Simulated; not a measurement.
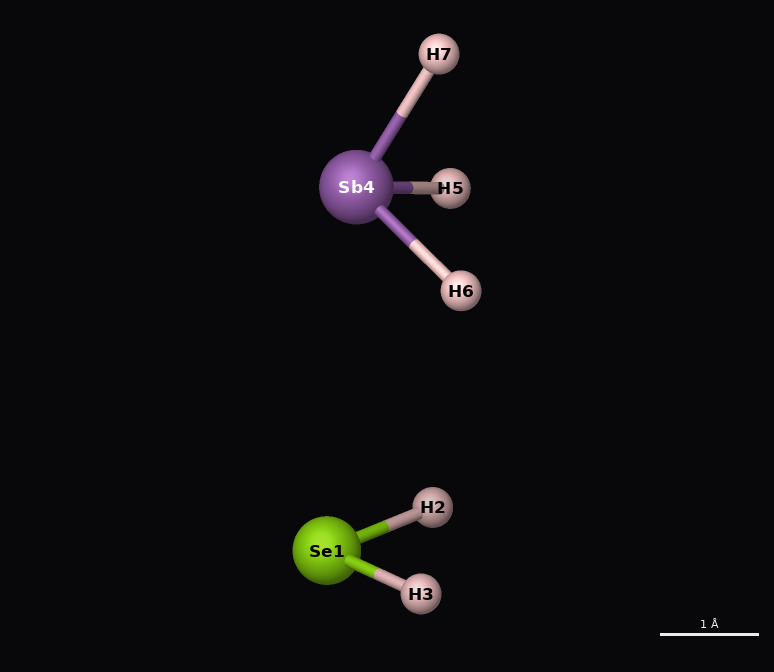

Source: calculation with the program.

The atoms are numbered. Geometry: a pair of rigid molecules at a changed separation.

List the bonds and their lengths.

```csv
bond,length (Å)
Se1–H2,1.467
Se1–H3,1.467
Sb4–H5,1.707
Sb4–H6,1.707
Sb4–H7,1.715
```

Run time: the PBE-D4/def2-TZVPPD run behind this (7 atoms in its input) needed 1.4 s (wall time) on 4 threads of Arm Neoverse V1. The host was shared with other jobs. The program was a development build.
